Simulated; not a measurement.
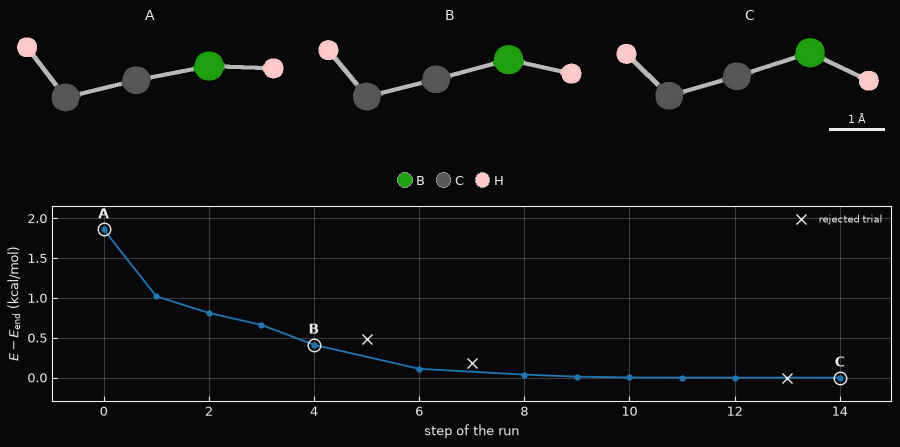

Frames of a relaxation of C2H2B (charge −1), marked on the history of the run. A ball-and-stick model, seen face on.

All numbers below come from an electronic-structure code, RKS PBE0-D4/def2-TZVPD. Set-up: force threshold 0.005 eV/Å; at most 200 steps.

Q: Describe the path.

A: The largest moves after the best rigid fit, 0.24 Å, are those of B and H atoms. Largest moves by element: B 0.24 Å, H 0.24 Å, C 0.08 Å. Near-neighbour distances that change, for instance: C–H 1.158 → 1.098 Å, B–C 1.362 → 1.410 Å, C–C 1.335 → 1.294 Å, B–H 1.187 → 1.193 Å. Bond angles that change, for instance: C–B–H 166.9° → 136.9°, C–C–H 113.9° → 119.7°. Over 11 accepted moves (14 points after the start) the energy falls by 1.86 kcal/mol. The largest force component goes from 1.2 to 0.0015 eV/Å. The line search rejected the trial steps at points 5, 7, 13 of the run, counted from 0. From step 0 to 4: the B atom moves most (0.12 Å), energy −1.45 kcal/mol. From step 4 to 14: an H atom moves most (0.14 Å), energy −0.41 kcal/mol.

```
step  E − E(0), kcal/mol  largest force component, eV/Å      note
   0                0.00                         1.1823          
   1               -0.84                         0.4535          
   2               -1.05                         0.1801          
   3               -1.20                         0.1205          
   4               -1.45                         0.5351          
   5               -1.37                         1.0313  rejected
   6               -1.75                         0.1153          
   7               -1.67                         0.1708  rejected
   8               -1.82                         0.0732          
   9               -1.85                         0.0987          
  10               -1.86                         0.0567          
  11               -1.86                         0.0197          
  12               -1.86                         0.0136          
  13               -1.86                         0.0068  rejected
  14               -1.86                         0.0015
```

The PBE0-D4/def2-TZVPD relaxation behind this (5 atoms in its input) took 23 s of wall time on 2 threads of Arm Neoverse V2. The command was `dft run in.yaml --threads 2 --pin off --events-out ev --progress --plain --max-ram 4352MiB`. The host was shared with other jobs. The program was a development build.
